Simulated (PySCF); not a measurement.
# Excited-state calculation, with input and output: C5H7NO2S

- system: C5H7NO2S
- method: TDDFT PBE0/def2-SVPD, vertical, gas phase, core orbitals frozen in the response (PySCF 2.14.0)

The geometry comes from this level: GFN2-xTB.

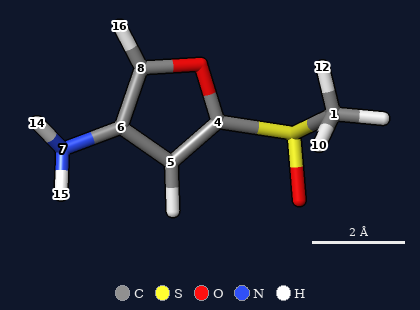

The structure (stick view, seen at a tilt; atoms are numbered from 1 in the order of the input). Bond lengths as drawn: C–C 1.36 to 1.42 Å, C–H 1.07 to 1.09 Å, C–N 1.38 Å, C–O 1.35 to 1.36 Å, C–S 1.81 to 1.85 Å, H–N 1.01 Å and O–S 1.46 Å.

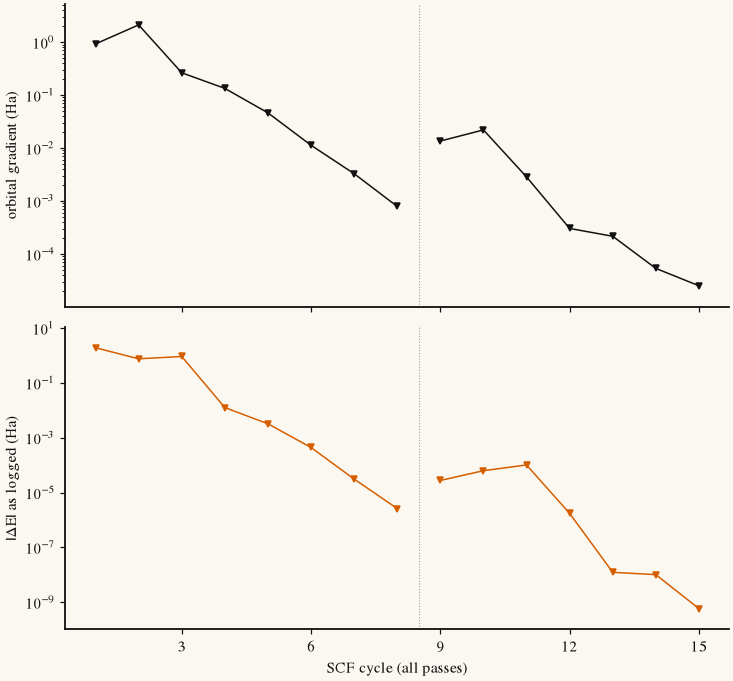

Convergence of the self-consistent field: orbital gradient and size of the energy change against the SCF cycle. The dotted line marks the change from a coarse to the final integration grid. The first 8 cycles use a coarse grid, the final grid takes over at cycle 9, and the field converges after 15 cycles in all.

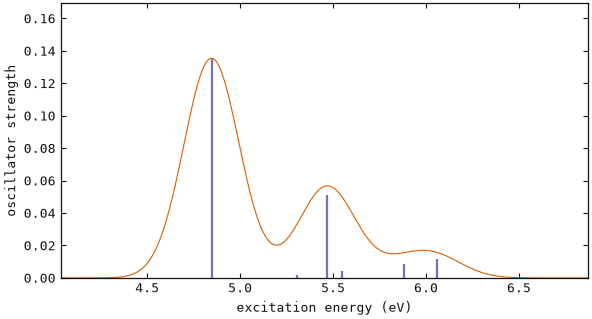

Computed excitations as sticks (degenerate states added up, dark ones marked on the axis), with a Gaussian envelope of 0.35 eV full width at half maximum, scaled to the tallest. Of the 6 states the lowest lies at 4.85 eV (f = 0.135); the strongest line is at 4.85 eV, or 256 nm (f = 0.135).

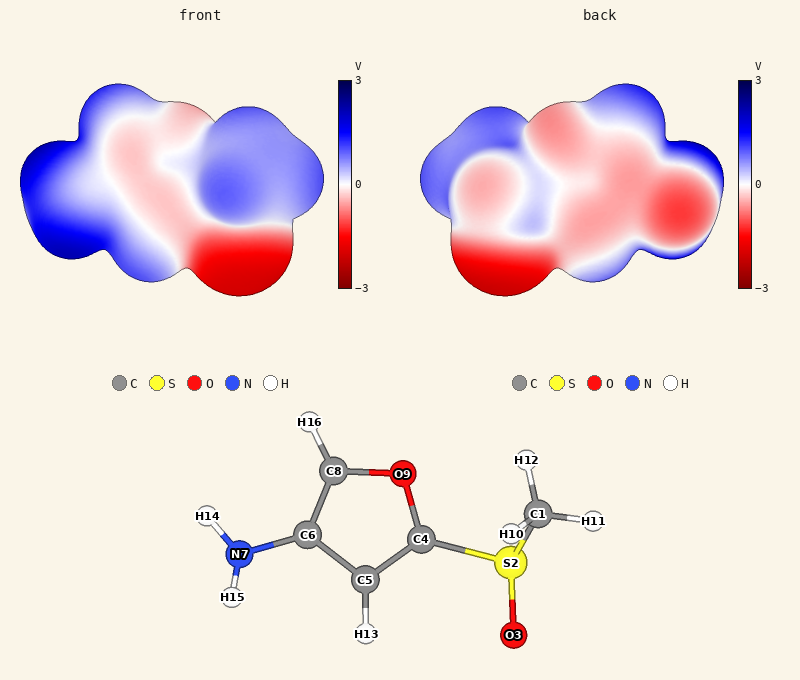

The molecular electrostatic potential painted on the density surface at 0.002 e/bohr³, seen face on and from behind; the colour scale runs from red (negative) to blue (positive). The bare structure is drawn below in the same view. Its dipole moment is 4.20 D.

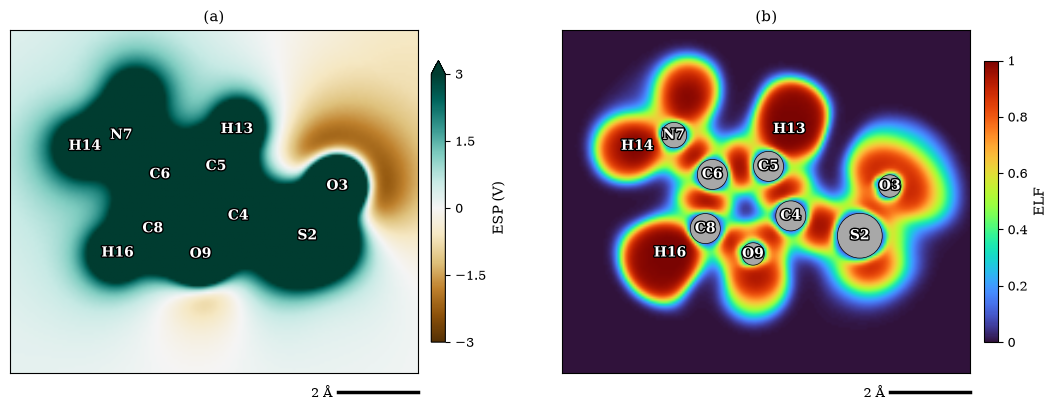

(a) molecular electrostatic potential; (b) ELF on the plane of atoms C6, C8 and H16. Grey discs, where drawn, cover atomic cores. The section cuts through S, O, C, N and H sites. C–O (1.35 Å): the ELF peaks at about 0.90 between the atoms (a polar covalent bond). C–C (1.36 Å): the ELF peaks at about 0.95 between the atoms, which marks a covalent bond.

These pictures come from the run below.

The input
```
{"job": {"kind": "uv", "xc": "PBE0", "basis": "def2-SVPD", "nstates": 6, "ntriplets": 2}, "charge": 0, "multiplicity": 1}
C     -2.763791    -0.308919     0.689513
S     -1.922622    -1.136532    -0.741140
O     -2.267984    -0.354771    -1.926077
C     -0.276328    -0.560902    -0.273479
C      0.579947     0.274216    -0.925807
C      1.769617     0.305238    -0.143351
N      2.937760     0.967389    -0.468110
C      1.534371    -0.525336     0.919640
O      0.290357    -1.062938     0.838417
H     -2.583571     0.758829     0.637155
H     -3.826789    -0.511795     0.610319
H     -2.364833    -0.732615     1.603672
H      0.381670     0.796717    -1.838064
H      3.557962     1.137179     0.308194
H      2.807607     1.774354    -1.058158
H      2.139027    -0.811170     1.755864
```

The first line tells a small driver script what to run in PySCF; the rest is the geometry in Å.

Run as:
```bash
OMP_NUM_THREADS=1 python <driver script> task.json out
```

What the program printed
```
coarse grid: 14632 points
cycle   1  E = -796.8009035714  dE =  1.909e+00  |g| = 9.240e-01  |ddm| = 7.864e+00
cycle   2  E = -796.0473668806  dE =  7.535e-01  |g| = 2.114e+00  |ddm| = 4.319e+00
cycle   3  E = -796.9631548168  dE = -9.158e-01  |g| = 2.637e-01  |ddm| = 3.291e+00
cycle   4  E = -796.9757168284  dE = -1.256e-02  |g| = 1.337e-01  |ddm| = 6.836e-01
cycle   5  E = -796.9789313086  dE = -3.214e-03  |g| = 4.615e-02  |ddm| = 2.259e-01
cycle   6  E = -796.9793696104  dE = -4.383e-04  |g| = 1.129e-02  |ddm| = 9.690e-02
cycle   7  E = -796.9794004707  dE = -3.086e-05  |g| = 3.277e-03  |ddm| = 3.288e-02
cycle   8  E = -796.9794030777  dE = -2.607e-06  |g| = 7.903e-04  |ddm| = 7.702e-03
final grid: 138800 points
cycle   9  E = -797.0783817460  dE = -2.747e-05  |g| = 1.355e-02  |ddm| = 1.709e-01
cycle  10  E = -797.0783192984  dE =  6.245e-05  |g| = 2.199e-02  |ddm| = 5.553e-02
cycle  11  E = -797.0784204886  dE = -1.012e-04  |g| = 2.847e-03  |ddm| = 3.091e-02
cycle  12  E = -797.0784222150  dE = -1.726e-06  |g| = 3.034e-04  |ddm| = 4.636e-03
cycle  13  E = -797.0784222273  dE = -1.225e-08  |g| = 2.157e-04  |ddm| = 9.345e-04
cycle  14  E = -797.0784222374  dE = -1.009e-08  |g| = 5.335e-05  |ddm| = 4.720e-04
cycle  15  E = -797.0784222379  dE = -5.812e-10  |g| = 2.509e-05  |ddm| = 1.760e-04
converged SCF energy = -797.0784222379

Static polarisability (au): isotropic 96.189, principal 68.929 92.721 126.918

Singlet excitations
state   eV       nm        f      main configurations
  1   4.8458    255.9   0.13542   H->L 0.95
  2   5.3078    233.6   0.00204   H->L+1 0.88
  3   5.4658    226.8   0.05143   H-1->L 0.94
  4   5.5466    223.5   0.00457   H->L+2 0.82, H-1->L+1 0.11
  5   5.8823    210.8   0.00868   H->L+3 0.78, H->L+4 0.11
  6   6.0616    204.5   0.01142   H-1->L+1 0.50, H-1->L+2 0.15

Triplet excitations (Tamm-Dancoff, eV): 3.4651 4.6596
```

Summary

```json
{"quantity": "outcome", "value": "converged"}
{"quantity": "total energy", "value": "−797.078422 hartree"}
{"quantity": "HOMO", "value": "−6.06 eV"}
{"quantity": "LUMO", "value": "−0.44 eV"}
{"quantity": "dipole moment", "value": "4.20 D"}
{"quantity": "mean polarisability", "value": "96.19 a.u."}
{"quantity": "lowest singlet excitation", "value": "4.85 eV"}
{"quantity": "hardware", "value": "1 CPU thread, shared host"}
{"quantity": "wall time", "value": "48 s"}
{"quantity": "peak memory", "value": "1 GiB"}
```

Hardware used: one thread of Arm Neoverse V2. The machine was shared with other jobs.
